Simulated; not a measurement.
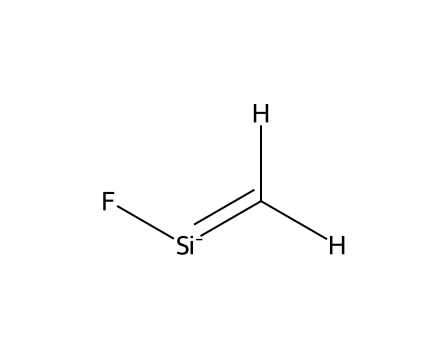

Charge −1, singlet. Computed geometry: PBE0-D4/def2-TZVPD optimisation. No frequency run is at hand to confirm it as a minimum. Method: RKS PBE0-D4/def2-TZVPPD.

Predict the main results.

The species is CH₂FSi⁻ (`C=[Si-]F`).
- HOMO energy (Kohn–Sham orbital): −0.54 eV

Timing: the PBE0-D4/def2-TZVPPD run behind this (5 atoms in its input) took 1.5 s of wall time on 2 threads of Arm Neoverse V2. The host was shared, so the time is rough. The program was a development build.
